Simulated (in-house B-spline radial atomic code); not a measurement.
The Tm⁺ ion; electrons: [Xe] 4f13 6s1 (high spin). It is put inside a hard spherical wall of varying radius. Level of theory: non-relativistic r2SCAN, spin-polarised, spherical fractional occupations, point nucleus, hard spherical wall, basis-set limit. Computed with an in-house B-spline radial code. Wanted, and plotted below: the energy of other fillings against the starting one at the same radius, on a scale that is linear within ±10 eV and logarithmic beyond.

Against 4f13 6s1: 4d9 4f13 5s2 5p6 5f1 6s1 lies 188.6 eV above it at 9.65 bohr and never crosses it, ending at 438.3 eV at 1.27 bohr; 4d10 4f13 5s2 5p5 5d1 6s1 lies 25.2 eV above it at 9.65 bohr and never crosses it, ending at 75.3 eV at 1.27 bohr. At the tightest wall the lowest of the fillings run is 4f13 6s1; others weren't tried.

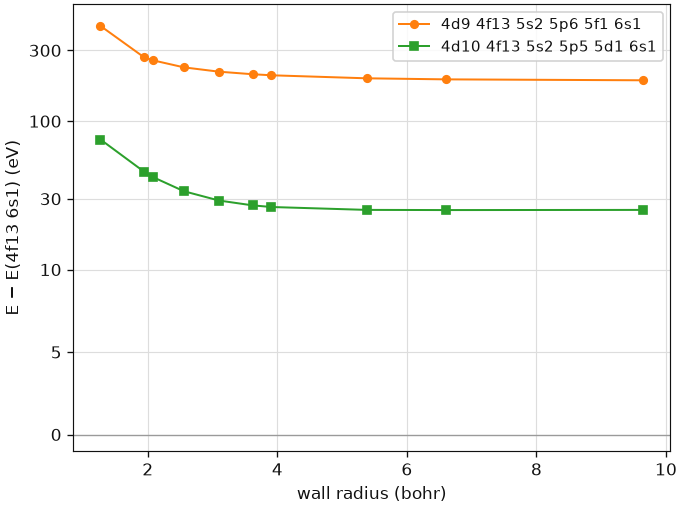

Timing: 30 timed runs behind this took 0.11 to 0.2 s of wall time each (median 0.14 s), on one thread (processor not recorded).
